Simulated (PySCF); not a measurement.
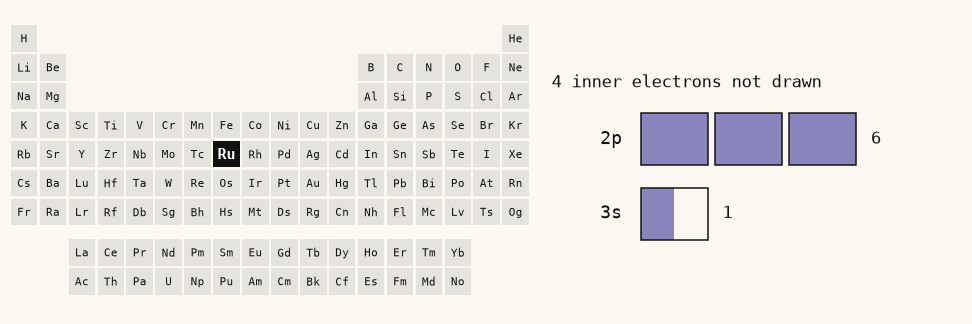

Left, the place of ruthenium in the periodic table; right, the outer shells of the nominal configuration: a box for each of the 2l + 1 orbitals, shaded by the share of the shell that is filled, with the electron count at the right.

Atomic calculation for Ru³³⁺

System: Ru³³⁺, configuration 1s2 2s2 2p6 3s1, multiplicity 2.
Method: unrestricted r2SCAN, even-tempered 18s11p4d4f, spin-free X2C-1e, Gaussian nucleus (PySCF).

**Input file**
```python
from pyscf import gto, scf, dft, mp, cc
mol = gto.M(atom="Ru 0 0 0", charge=33, spin=1, symmetry="D2h",
            basis=gto.etbs([(0, 18, 5, 2.5), (1, 11, 6.5, 2.5), (2, 4, 24, 2.7), (3, 4, 36, 2.7)]),
            nucmod="G")
mf = dft.UKS(mol, xc="R2SCAN").sfx2c1e()
mf.irrep_nelec = {'Ag': (3, 2), 'B1u': (1, 1), 'B2u': (1, 1), 'B3u': (1, 1)}
mf.kernel()
```

The script is an equivalent of what the driver set up; the driver started from orbitals of its own, so the log can be shorter than this script's would be, and it computed the properties (radii, ⟨L²⟩, response) afterwards. It held the occupations shell by shell, which the script's counts by irreducible representation don't always enforce.

**Log (extracts)**
```
damping factor = 0
level_shift factor = 0
DIIS = <class 'pyscf.scf.diis.CDIIS'>
diis_start_cycle = 1
diis_space = 10
diis_damp = 0
SCF conv_tol = 1e-09
SCF conv_tol_grad = None
number electrons alpha = 6  beta = 5
XC functionals = R2SCAN
    J. W. Furness, A. D. Kaplan, J. Ning, J. P. Perdew, and J. Sun.,  J. Phys. Chem. Lett. 11, 8208-8215 (2020)
    J. W. Furness, A. D. Kaplan, J. Ning, J. P. Perdew, and J. Sun.,  J. Phys. Chem. Lett. 11, 9248-9248 (2020)
    J. W. Furness, A. D. Kaplan, J. Ning, J. P. Perdew, and J. Sun.,  J. Phys. Chem. Lett. 11, 8208-8215 (2020)
    J. W. Furness, A. D. Kaplan, J. Ning, J. P. Perdew, and J. Sun.,  J. Phys. Chem. Lett. 11, 9248-9248 (2020)
cycle= 1 E= -3655.6964141013  delta_E= -0.00382  |g|= 0.00973  |ddm|= 0.0179
cycle= 2 E= -3655.69641419762  delta_E= -9.63e-08  |g|= 9.92e-05  |ddm|= 0.00029
cycle= 3 E= -3655.69641419765  delta_E= -3.41e-11  |g|= 3.77e-06  |ddm|= 7.66e-06
converged SCF energy = -3655.69641419765  <S^2> = 0.75000353  2S+1 = 2.0000035
```

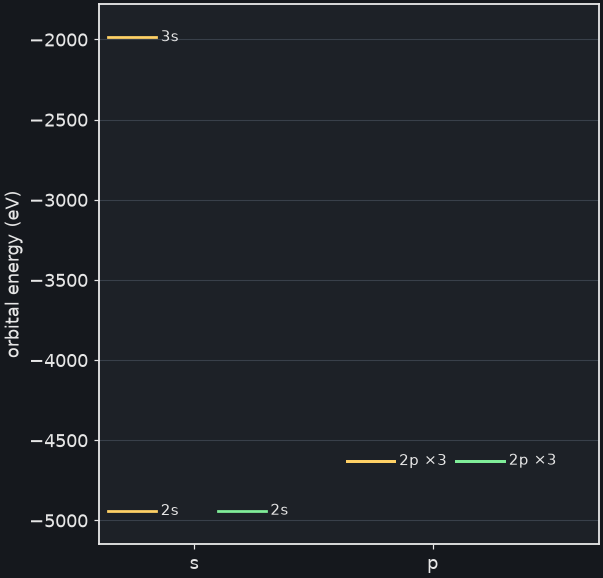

Orbital energies of the mean field, from the top down to −4943 eV, by angular momentum, α spin at the left of each column and β at the right; ×n counts the orbitals under one label. The highest filled orbital is 3s α at −1988 eV, the lowest empty one s β at −1950 eV.

**Key numbers**

```
      quantity                      value
       outcome                  converged
  total energy         −3655.6964 hartree
          ⟨S²⟩                      0.750
SCF iterations                          3
      hardware  1 CPU thread, shared host
```
